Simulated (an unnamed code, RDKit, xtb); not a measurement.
**C5H7FO2: which of the isomers drawn lies lowest?**

Which of a sample of isomers of C5H7FO2 is the most stable in the gas at 298.15 K, and what are its properties? The sample is small against all isomers, and the most stable one of this formula need not be in it.

Plan: many cheap relaxations first (GFN2-xTB), then density-functional screening, relaxation at PBE0-D3(BJ)/def2-SVP, vibrations (at GFN2-xTB) and a final energy. The numbers are computed, not measured.

## 1. Candidates

Isomers were taken from a list of plausible structures; this is a sample, not all of them. That gives 14 candidates.

```csv
label,SMILES,spin
c072,C/C(CO)=C(\F)C=O,singlet
c096,O=C1CC[C@H](F)CO1,singlet
c125,C[C@@]1(F)C[C@@H]1C(=O)O,singlet
c257,O=C1OC[C@@H]1CCF,singlet
c338,CC1=C(F)OCOC1,singlet
c381,O=C(O)/C=C/CCF,singlet
c464,CCOCC(F)=C=O,singlet
c473,CC(=O)O/C=C/CF,singlet
c527,C=C[C@]1(F)COCO1,singlet
c570,COC1=C(F)[C@@H]1OC,singlet
c585,CO/C(C)=C\C(=O)F,singlet
c600,F[C@]12CO[C@H](C1)OC2,singlet
c669,C/C(=C\C=O)OCF,singlet
c977,C=C(C)[C@H](F)C(=O)O,singlet
```

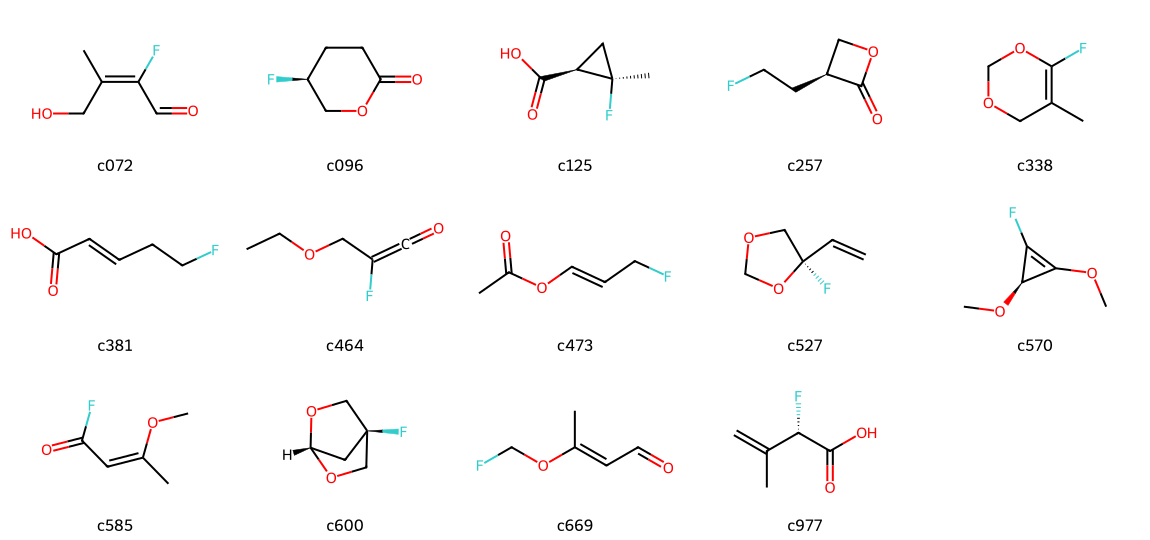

Structural formulas of the candidates.

Candidates are built by distance geometry, with a force field where one applies, in up to four conformers (letters a to d).

## 2. First filter: tight binding

All 42 starts are relaxed the same way. One of them, c257a (taken from a list of plausible isomers, embedded by distance geometry and MMFF94), in full:

Input file start.xyz:

```xyz
15
c257a
C      3.155813    -0.617786     2.967278
C      1.139936    -0.390925     2.987551
C      2.182807     0.220355     2.103471
C      2.196262    -0.164479     0.619784
C      1.072681     0.585494    -0.118647
F     -0.118735     0.213858     0.356252
O      4.353465    -0.785690     3.051999
O      2.131856    -1.045515     3.782797
H      0.459238    -1.123858     2.558331
H      0.496090     0.332980     3.597036
H      2.298224     1.299269     2.243109
H      2.054146    -1.264495     0.524279
H      3.127584     0.083782     0.160997
H      1.188298     1.672985    -0.034100
H      1.161330     0.330411    -1.213193
```

Started as:

```
$ xtb start.xyz --gfn 2 --opt
```

The log of the run (excerpt; [...] marks lines left out):

```text
* xtb version 6.7.1
[...]
          :  # basis functions                  39          :
[...]
          :  # electrons                        46          :
[...]
          :  Hamiltonian                  GFN2-xTB          :
[...]
          :  net charge                          0          :
          :  unpaired electrons                  0          :
[...]
   *** convergence criteria satisfied after 10 iterations ***
[...]
   *** GEOMETRY OPTIMIZATION CONVERGED AFTER 7 ITERATIONS ***
[...]
   *** convergence criteria satisfied after 3 iterations ***
[...]
         ::                     SUMMARY                     ::
         :::::::::::::::::::::::::::::::::::::::::::::::::::::
         :: total energy             -27.129734676676 Eh    ::
         :: gradient norm              0.000612849096 Eh/a0 ::
         :: HOMO-LUMO gap              4.877243971937 eV    ::
         ::.................................................::
         :: SCC energy               -27.369295961456 Eh    ::
         :: -> isotropic ES            0.055266184881 Eh    ::
         :: -> anisotropic ES          0.001326252721 Eh    ::
         :: -> anisotropic XC         -0.001451282911 Eh    ::
         :: -> dispersion             -0.009123460746 Eh    ::
         :: repulsion energy           0.239561284780 Eh    ::
         :: add. restraining           0.000000000000 Eh    ::
         :: total charge               0.000000000000 e     ::
         :::::::::::::::::::::::::::::::::::::::::::::::::::::
[...]
        23        2.0000           -0.4264414             -11.6041 (HOMO)
        24                         -0.2472060              -6.7268 (LUMO)
[...]
     #   Z          covCN         q      C6AA      α(0)
     1   6          3.127     0.364    20.691     7.448
     2   6          4.112     0.067    19.373     6.251
     3   6          3.900    -0.058    21.567     6.601
     4   6          3.802    -0.066    21.766     6.642
     5   6          3.609     0.104    19.364     6.356
     6   9          0.784    -0.257    11.839     4.064
     7   8          0.856    -0.350    20.716     6.102
     8   8          1.749    -0.266    18.397     5.792
     9   1          0.925     0.077     2.008     2.216
    10   1          0.925     0.065     2.144     2.290
    11   1          0.924     0.067     2.114     2.274
    12   1          0.924     0.067     2.123     2.278
    13   1          0.924     0.067     2.124     2.279
    14   1          0.924     0.058     2.227     2.334
[...]
     #   Z sym  total        # sym  WBO       # sym  WBO       # sym  WBO
 ---------------------------------------------------------------------------
     1   6      3.919 --     7      1.816     8      1.111     3      0.939
     2   6      3.919 --     3      0.989    10      0.974     9      0.970
                             8      0.947
     3   6      3.989 --     4      0.995     2      0.989    11      0.953
                             1      0.939
     4   6      3.992 --     5      1.003     3      0.995    12      0.972
                            13      0.968
     5   6      3.901 --     4      1.003    14      0.970    15      0.970
                             6      0.936
     6   9      0.996 --     5      0.936
     7   8      2.121 --     1      1.816     8      0.182
     8   8      2.287 --     1      1.111     2      0.947     7      0.182
     9   1      0.994 --     2      0.970
[...]
molecular dipole:
                 x           y           z       tot (Debye)
 q only:       -0.514       0.722      -0.917
   full:       -0.635       0.833      -0.972       3.632
molecular quadrupole (traceless):
[...]
          | TOTAL ENERGY              -27.129734676676 Eh   |
          | GRADIENT NORM               0.000612849096 Eh/α |
          | HOMO-LUMO GAP               4.877243971937 eV   |
           -------------------------------------------------
[...]
```

## 3. The minima found

42 of the 42 relaxations converged; 3 ended on a minimum already found. 39 distinct structures remain, the lowest 22 here:

```csv
label,start,SMILES after,spin,energy (kcal/mol)
c096a,drawn,O=C1CC[C@H](F)CO1,singlet,0.0
c600a,drawn,F[C@]12CO[C@H](C1)OC2,singlet,5.9
c125a,drawn,C[C@@]1(F)C[C@@H]1C(=O)O,singlet,13.6
c125b,drawn,C[C@@]1(F)C[C@@H]1C(=O)O,singlet,13.7
c338a,drawn,CC1=C(F)OCOC1,singlet,14.5
c257a,drawn,O=C1OC[C@@H]1CCF,singlet,14.9
c257b,drawn,O=C1OC[C@@H]1CCF,singlet,15.3
c257c,drawn,O=C1OC[C@@H]1CCF,singlet,15.7
c257d,drawn,O=C1OC[C@@H]1CCF,singlet,18.2
c381c,drawn,O=C(O)/C=C/CCF,singlet,18.9
c473c,drawn,CC(=O)O/C=C/CF,singlet,19.1
c473a,drawn,CC(=O)O/C=C/CF,singlet,19.1
c381a,drawn,O=C(O)/C=C/CCF,singlet,19.3
c381b,drawn,O=C(O)/C=C/CCF,singlet,19.4
c473b,drawn,CC(=O)O/C=C/CF,singlet,19.5
c381d,drawn,O=C(O)/C=C/CCF,singlet,19.8
c585b,drawn,CO/C(C)=C\C(=O)F,singlet,20.6
c473d,drawn,CC(=O)O/C=C/CF,singlet,20.6
c585a,drawn,CO/C(C)=C\C(=O)F,singlet,21.4
c977a,drawn,C=C(C)[C@H](F)C(=O)O,singlet,22.3
c977d,drawn,C=C(C)[C@H](F)C(=O)O,singlet,22.9
c977b,drawn,C=C(C)[C@H](F)C(=O)O,singlet,23.1
```

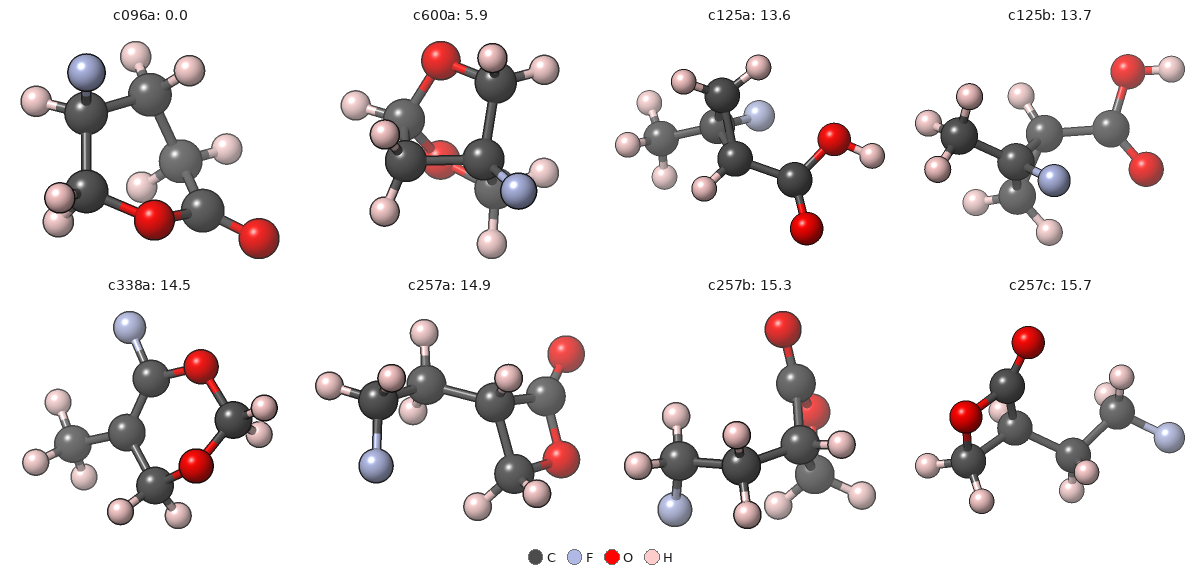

The 8 lowest minima that did not fall apart, with their GFN2-xTB energies in kcal/mol.

## 4. Screening with a density functional

A choice of the minima (the low ones first, few conformers of a pattern, up to a cap) and the lowest that fell apart get a single point at r2SCAN-D4/def2-SVP on the tight-binding geometry, and one at HF/STO-3G for comparison. The lowest singlets are also tried as triplets at the same geometry (label ending in t). Within 30 kcal/mol but not screened, among others: c257c, c257d, c381b, c473b, c381d, c473d, c977b, c977c, c527a. The first, c096a:

Input file input.yaml:

```yaml
basis:
  gaussian: {orbitals: def2-SVP}
crystal:
  periodic: [false, false, false]
  atoms:
    - {symbol: C, position_ang: [-0.244465, -1.974531, -0.678427]}
    - {symbol: C, position_ang: [1.158822, -1.514400, -1.020510]}
    - {symbol: C, position_ang: [2.043052, -1.713615, 0.211033]}
    - {symbol: C, position_ang: [1.501740, -0.899264, 1.388032]}
    - {symbol: C, position_ang: [0.023717, -0.536428, 1.186780]}
    - {symbol: F, position_ang: [1.635718, -1.628492, 2.552152]}
    - {symbol: O, position_ang: [-0.896708, -2.724675, -1.345233]}
    - {symbol: O, position_ang: [-0.723827, -1.510033, 0.487942]}
    - {symbol: H, position_ang: [1.520323, -2.101409, -1.863354]}
    - {symbol: H, position_ang: [1.138120, -0.461317, -1.311964]}
    - {symbol: H, position_ang: [3.075233, -1.439766, -0.007049]}
    - {symbol: H, position_ang: [2.027243, -2.768314, 0.495582]}
    - {symbol: H, position_ang: [2.074354, 0.021075, 1.557196]}
    - {symbol: H, position_ang: [-0.463661, -0.440200, 2.159913]}
    - {symbol: H, position_ang: [-0.040673, 0.423165, 0.659155]}
hamiltonian: {xc: {name: r2SCAN}, dispersion: d4}
scf: {lower_state_search: off}
```

Started as:

```
$ dft run input.yaml --threads 4 --pin off --max-ram 7830MiB --events-out events.jsonl --progress --plain --runs-dir runs
```

The log of the run (excerpt; [...] marks lines left out):

```text
Warning: RAYON_NUM_THREADS=4 ignored (pool sized by the plan → 4); use --threads N
Functional definition: r2SCAN
  name "r2SCAN"
[...]
1630 factors; their error is unknown
[...]
mean field -12094.72191487 eV, -444.4728322746 hartree, gradient 7.0e-6 eV, S^2 0.000000; 0 other end points of the search recorded, 0 dependent functions left out
reference -12094.72192388 eV, -444.4728326056 hartree; 31, 31 occupied and 116, 116 virtual orbitals, 1630 factors
Total energy: -12094.81391523 eV, -444.4762132255 hartree
Checks for a lower state left out: stability, starts, cluster_reference, orbital_swaps, neighbouring_geometries, increment
```

Run time: 1.8 s. Hardware: 4 threads of Arm Neoverse V2, shared host; peak memory 0.2 GiB.

Relative energies in kcal/mol, each column from its lowest structure that stays in one piece:

```csv
label,SMILES,spin,GFN2-xTB,HF/STO-3G,r2SCAN-D4/def2-SVP
c096a,O=C1CC[C@H](F)CO1,singlet,0.0,12.5,0.0
c125b,C[C@@]1(F)C[C@@H]1C(=O)O,singlet,13.7,47.3,5.8
c125a,C[C@@]1(F)C[C@@H]1C(=O)O,singlet,13.6,48.0,6.5
c381a,O=C(O)/C=C/CCF,singlet,19.3,54.9,7.0
c381c,O=C(O)/C=C/CCF,singlet,18.9,54.9,7.2
c977a,C=C(C)[C@H](F)C(=O)O,singlet,22.3,59.8,9.5
c977d,C=C(C)[C@H](F)C(=O)O,singlet,22.9,59.4,9.7
c585b,CO/C(C)=C\C(=O)F,singlet,20.6,53.6,12.1
c585a,CO/C(C)=C\C(=O)F,singlet,21.4,53.5,12.6
c257a,O=C1OC[C@@H]1CCF,singlet,14.9,30.0,14.5
c257b,O=C1OC[C@@H]1CCF,singlet,15.3,30.9,15.0
c473a,CC(=O)O/C=C/CF,singlet,19.1,51.5,15.8
c473c,CC(=O)O/C=C/CF,singlet,19.1,54.5,17.9
c600a,F[C@]12CO[C@H](C1)OC2,singlet,5.9,0.0,23.5
c338a,CC1=C(F)OCOC1,singlet,14.5,22.8,25.1
c527b,C=C[C@]1(F)COCO1,singlet,25.6,34.7,32.1
c096at,O=C1CC[C@H](F)CO1,triplet,–,–,117.3
c125bt,C[C@@]1(F)C[C@@H]1C(=O)O,triplet,–,–,128.5
```

Measured from c096a, GFN2-xTB misplaces c600a by 18 kcal/mol against r2SCAN-D4/def2-SVP, so minima dropped on its energies alone could hide the lowest isomer.

## 5. Refinement at PBE0-D3(BJ)/def2-SVP

6 candidates are relaxed at PBE0-D3(BJ)/def2-SVP (chosen among the lowest in one piece, one conformer a pattern). The first, c096a:

Input file input.yaml:

```yaml
crystal:
  periodic: [false, false, false]
  atoms:
    - symbol: C
      position_ang: [-0.244465, -1.974531, -0.678427]
    - symbol: C
      position_ang: [1.158822, -1.514400, -1.020510]
    - symbol: C
      position_ang: [2.043052, -1.713615, 0.211033]
    - symbol: C
      position_ang: [1.501740, -0.899264, 1.388032]
    - symbol: C
      position_ang: [0.023717, -0.536428, 1.186780]
    - symbol: F
      position_ang: [1.635718, -1.628492, 2.552152]
    - symbol: O
      position_ang: [-0.896708, -2.724675, -1.345233]
    - symbol: O
      position_ang: [-0.723827, -1.510033, 0.487942]
    - symbol: H
      position_ang: [1.520323, -2.101409, -1.863354]
    - symbol: H
      position_ang: [1.138120, -0.461317, -1.311964]
    - symbol: H
      position_ang: [3.075233, -1.439766, -0.007049]
    - symbol: H
      position_ang: [2.027243, -2.768314, 0.495582]
    - symbol: H
      position_ang: [2.074354, 0.021075, 1.557196]
    - symbol: H
      position_ang: [-0.463661, -0.440200, 2.159913]
    - symbol: H
      position_ang: [-0.040673, 0.423165, 0.659155]
basis:
  gaussian:
    orbitals: def2-SVP
scf:
  lower_state_search: "off"
relax:
  f_tol: 0.006
hamiltonian:
  xc: {name: PBE0}
  dispersion: d3bj
```

Started as:

```
$ dft run input.yaml --threads 4 --pin off --max-ram 7830MiB --events-out events.jsonl --progress --plain --runs-dir runs
```

The log of the run (excerpt; [...] marks lines left out):

```text
Warning: RAYON_NUM_THREADS=4 ignored (pool sized by the plan → 4); use --threads N
[...]
Functional definition: PBE0
  name "PBE0"
[...]
1644 factors; integrals over basis functions are off by at most 3.2e-4 eV
[...]
mean field -12088.05742834 eV, -444.2279169120 hartree, gradient 3.0e-6 eV, S^2 0.000000; 0 other end points of the search recorded, 0 dependent functions left out
[...]
reference -12088.05745279 eV, -444.2279178103 hartree; 31, 31 occupied and 116, 116 virtual orbitals, 1644 factors
relax step   1: F+E_penalty+E_count = -12088.36403212 eV  Δ(F+E_penalty+E_count) = +0.000e0 eV  max|allowed force component| = 5.942e-1 eV/Å  Δτ_max = 0.0000 Å  (16 SCF iters, accepted)
[...]
relax step   4: F+E_penalty+E_count = -12088.39664467 eV  Δ(F+E_penalty+E_count) = -2.258e-3 eV  max|allowed force component| = 5.888e-2 eV/Å  Δτ_max = 0.0076 Å  (22 SCF iters, accepted)
[...]
Atom 6 at    -0.936560    -2.686407    -1.357627 Å, force    -0.000709     0.000422     0.001611 eV/Å
Atom 7 at    -0.708432    -1.538745     0.518001 Å, force     0.000033    -0.000165     0.000713 eV/Å
Atom 8 at     1.497362    -2.140381    -1.857491 Å, force     0.000296    -0.000253    -0.000110 eV/Å
Atom 9 at     1.120450    -0.485901    -1.355821 Å, force    -0.000392     0.000049     0.000088 eV/Å
Atom 10 at     3.082063    -1.361683    -0.017641 Å, force    -0.000664     0.000059    -0.000008 eV/Å
Atom 11 at     2.100151    -2.734244     0.508188 Å, force     0.000029     0.000717    -0.000153 eV/Å
Atom 12 at     2.056474     0.004885     1.619092 Å, force    -0.000530    -0.000758    -0.000354 eV/Å
Atom 13 at    -0.452016    -0.370219     2.149117 Å, force     0.000225    -0.000050    -0.000052 eV/Å
Atom 14 at    -0.001917     0.404353     0.610693 Å, force     0.000216    -0.000182    -0.000221 eV/Å
Dipole moment:     0.639289     0.697862     0.034159 e Å
Checks for a lower state left out: stability, starts, cluster_reference, orbital_swaps, neighbouring_geometries, increment
```

Wall time 29 s (4 threads of Arm Neoverse V2, shared host); peak memory 0.4 GiB.

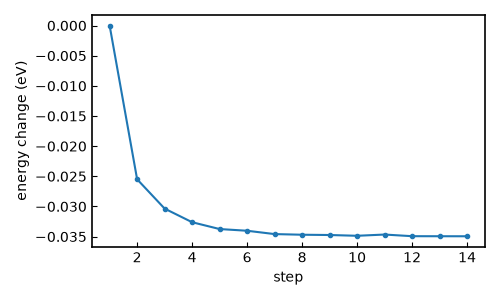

Energy along the run, all evaluated steps.

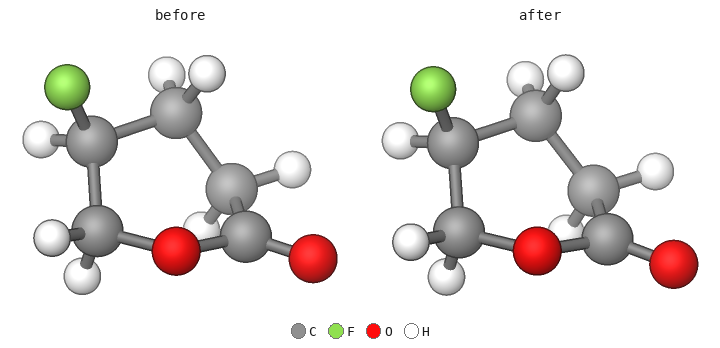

Before and after, at one scale.

After the run. Bond lengths: C1–C2 1.511 Å, C2–C3 1.526 Å, C3–C4 1.527 Å, C4–C5 1.517 Å, C4–F6 1.378 Å, C1–O7 1.195 Å, C1–O8 1.352 Å, C5–O8 1.415 Å, C2–H9 1.097 Å, C2–H10 1.104 Å, C3–H11 1.099 Å, C3–H12 1.101 Å, C4–H13 1.104 Å, C5–H14 1.098 Å, C5–H15 1.104 Å. Some angles: C1–C2–C3 110.3°, C2–C1–O7 125.3°, C2–C1–O8 114.3°, O7–C1–O8 120.3°, C2–C3–C4 111.5°, C3–C4–C5 110.9°, C3–C4–F6 109.3°, C5–C4–F6 109.8°, C4–C5–O8 113.6°, C1–O8–C5 117.9°.

## 6. The relaxed candidates

```csv
label,spin,r2SCAN-D4/def2-SVP (kcal/mol),"PBE0-D3(BJ)/def2-SVP, relaxed (kcal/mol)",time
c096a,singlet,0.0,0.0,29 s
c125b,singlet,5.8,6.5,17 s
c381a,singlet,7.0,8.2,18 s
c977a,singlet,9.5,10.9,23 s
c257a,singlet,14.5,14.1,17 s
c585b,singlet,12.1,15.9,23 s
```

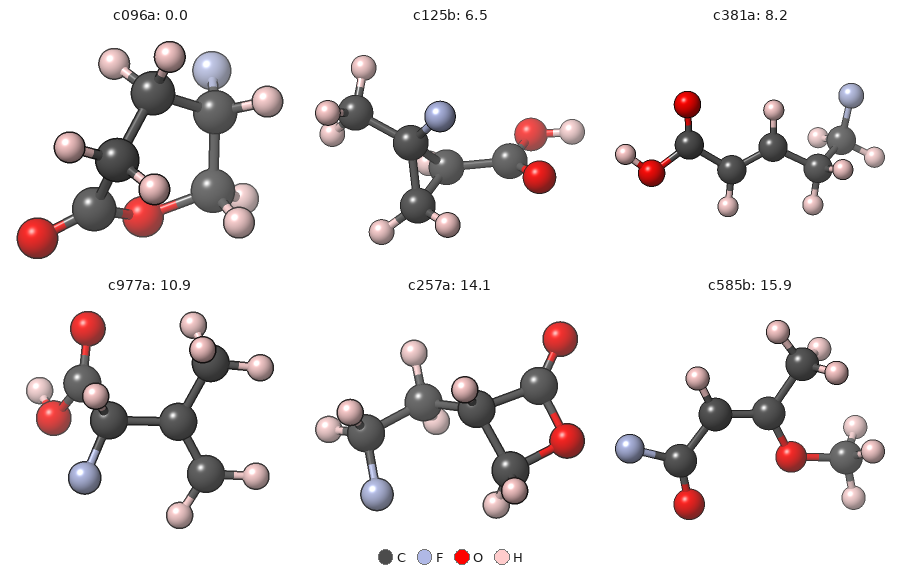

The relaxed structures, with energies at PBE0-D3(BJ)/def2-SVP in kcal/mol.

## 7. Harmonic analysis of the finalists

The lowest few in one piece go on as finalists (c257a, c585b drop out). In this search the thermal terms come from GFN2-xTB at its own nearest minimum. The first, c096a:

Input file start.xyz:

```xyz
15
c096a
C     -0.255444    -1.977313    -0.677867
C      1.150700    -1.534727    -1.011295
C      2.053801    -1.675188     0.211084
C      1.490656    -0.920705     1.413739
C      0.040561    -0.539313     1.182488
F      1.591138    -1.712619     2.536589
O     -0.936560    -2.686407    -1.357627
O     -0.708432    -1.538745     0.518001
H      1.497362    -2.140381    -1.857491
H      1.120450    -0.485901    -1.355821
H      3.082063    -1.361683    -0.017641
H      2.100151    -2.734244     0.508188
H      2.056474     0.004885     1.619092
H     -0.452016    -0.370219     2.149117
H     -0.001917     0.404353     0.610693
```

Started as:

```
$ xtb start.xyz --gfn 2 --ohess tight
```

The log of the run (excerpt; [...] marks lines left out):

```text
* xtb version 6.7.1
[...]
          :  # basis functions                  39          :
[...]
          :  # electrons                        46          :
[...]
          :  Hamiltonian                  GFN2-xTB          :
[...]
          :  net charge                          0          :
          :  unpaired electrons                  0          :
[...]
   *** convergence criteria satisfied after 10 iterations ***
[...]
   *** GEOMETRY OPTIMIZATION CONVERGED AFTER 8 ITERATIONS ***
[...]
   *** convergence criteria satisfied after 3 iterations ***
[...]
         ::                     SUMMARY                     ::
         :::::::::::::::::::::::::::::::::::::::::::::::::::::
         :: total energy             -27.153463271046 Eh    ::
         :: gradient norm              0.000213454242 Eh/a0 ::
         :: HOMO-LUMO gap              4.887533895990 eV    ::
         ::.................................................::
         :: SCC energy               -27.390468777020 Eh    ::
         :: -> isotropic ES            0.056831991568 Eh    ::
         :: -> anisotropic ES          0.002549729694 Eh    ::
         :: -> anisotropic XC         -0.002011882726 Eh    ::
         :: -> dispersion             -0.009741993371 Eh    ::
         :: repulsion energy           0.237005505974 Eh    ::
         :: add. restraining           0.000000000000 Eh    ::
         :: total charge              -0.000000000000 e     ::
         :::::::::::::::::::::::::::::::::::::::::::::::::::::
[...]
        23        2.0000           -0.4208222             -11.4512 (HOMO)
        24                         -0.2412085              -6.5636 (LUMO)
[...]
molecular dipole:
                 x           y           z       tot (Debye)
 q only:        1.071       1.308      -0.054
   full:        1.264       1.601      -0.039       5.185
molecular quadrupole (traceless):
[...]
          | TOTAL ENERGY              -27.153463271047 Eh   |
          | TOTAL ENTHALPY            -27.029325111802 Eh   |
          | TOTAL FREE ENERGY         -27.068894529687 Eh   |
          | GRADIENT NORM               0.000213445270 Eh/α |
[...]
```

## 8. Zero-point energy and free-energy terms

As xtb prints them, at 298.15 K, with its own treatment of low modes:

```csv
label,SMILES,spin,lowest mode (cm⁻¹),zero-point (kcal/mol),G − E (kcal/mol)
c096a,O=C1CC[C@H](F)CO1,singlet,43,72.9,53.1
c125b,C[C@@]1(F)C[C@@H]1C(=O)O,singlet,59,71.0,50.3
c381a,O=C(O)/C=C/CCF,singlet,31,70.7,49.1
c977a,C=C(C)[C@H](F)C(=O)O,singlet,51,70.3,49.1
```

[end of part 1 of 2]
